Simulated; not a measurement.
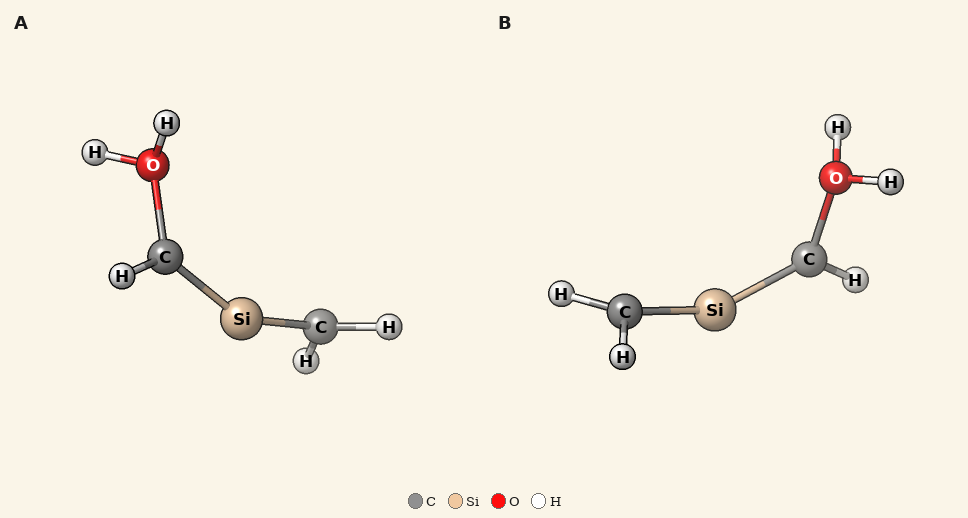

Distant atoms are faded towards the background colour. The species has charge +1 and is a spin singlet. The geometry was computed by an optimisation with PBE-D4/def2-SVP. No frequency run is at hand to confirm it as a minimum.

Question: Are A and B the same structure? If not, how do they differ?

Answer: Yes. They are the same structure, C2H5OSi (charge +1), seen from two directions. With point group Cs it is achiral, so its mirror image would be the same too.

The run behind this (9 atoms in its input) took 6 s on 2 threads of Intel Xeon 6975P-C. The host was shared, and the program was a development build.
